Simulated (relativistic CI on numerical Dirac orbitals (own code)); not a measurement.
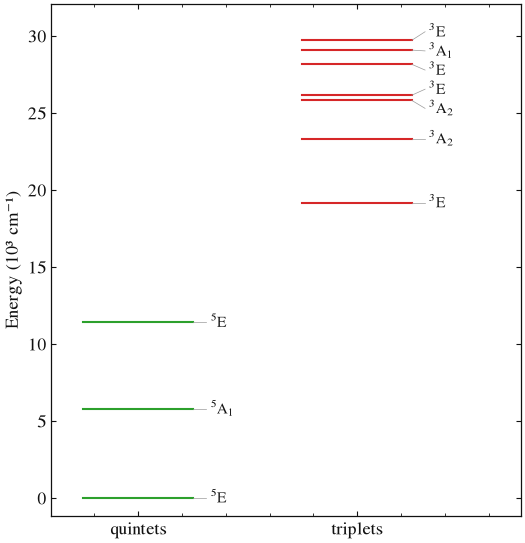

Terms of d⁴ with B = 1,100 and C = 5,420 cm⁻¹ in a field of D3d symmetry with 10Dq = 10,500, Dσ = −1,200, Dτ = −290 cm⁻¹. Parametric ligand-field model of a d shell (Racah B and C, crystal field, no spin-orbit coupling), computed by exact diagonalisation.

Give the ground term and the d–d bands.

Answer. The ground term is ⁵E, high spin, with 1.0 electrons in the e pair. Lowest spin-allowed bands: ⁵A₁ at 5,770 cm⁻¹ and ⁵E at 11,400 cm⁻¹. Lowest spin-forbidden terms: ³E at 19,200 cm⁻¹ and ³A₂ at 23,300 cm⁻¹.
